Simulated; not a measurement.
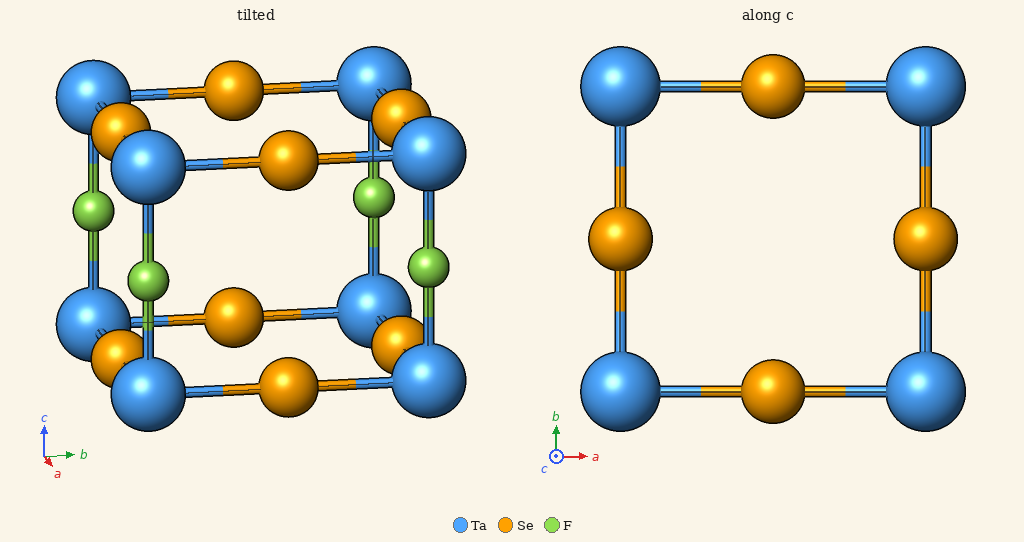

This ball-and-stick model is shown slightly off an axis and along the c axis. The parallelepiped is the conventional unit cell. Cell: a = 5.00 Å, b = 5.00 Å, c = 4.10 Å, α = 90.00°, β = 90.00°, γ = 90.00°.

Provenance: a random cell made by a generator, so it need not be a real form of the compound. Earlier steps of the study may have refined or changed the cell and positions. The program was used for an electronic-structure calculation on it.

> Summary of the structure:

The formula is TaSe2F. The structure has P4/mmm (No. 123) symmetry and a primitive tetragonal lattice. Cell content 1 Ta, 2 Se, 1 F; Z = 1. Each Ta atom is coordinated by four Se and two F in a distorted octahedral arrangement (about 2.5 Å to Se, 2.1 Å to F). About every Se there are two Ta in a linear arrangement at about 2.5 Å. Each F atom is coordinated by two Ta in a linear arrangement at about 2.1 Å. The bonds build a three-dimensional framework.

Setup: DFT PBE, scalar-relativistic, plane waves, PAW; plane waves up to 420 eV, a 10×10×12 k-point grid, Gaussian smearing of 0.1 eV, no spin polarisation.

> Classify it as metallic or gapped, with the value.

A metal: bands cross the Fermi level.

> State the Bader charges by element.

Ta +2.08 e; Se -0.67 e; F -0.74 e.

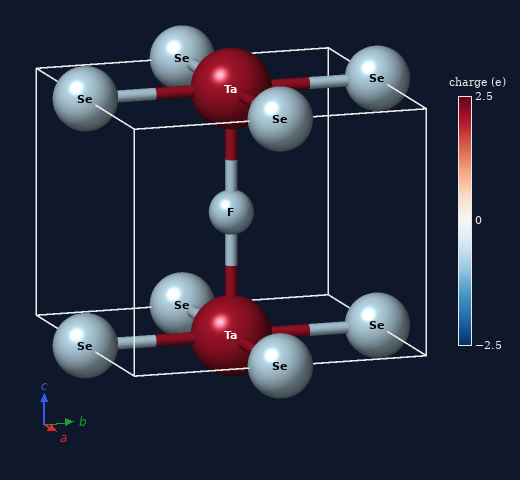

The atoms coloured by those charges. The run's cell of 4 atoms is drawn, so axes and origin can differ from the first picture.

> Has the structure come to rest?

Yes. All forces vanish to within 0.01 eV/Å. The pressure is 0.0 GPa, close to zero.

Timing: the PBE single point behind this (4 atoms in its input) took 1.7 min of wall time on one thread of Arm Neoverse V2, with a peak memory of 0.78 GiB. The command was `dft run input.yaml --threads 1 --pin off --max-ram 2048MiB --backend cpu --events-out ev --progress --plain --runs-dir out`. The host was shared, and the program was a development build.
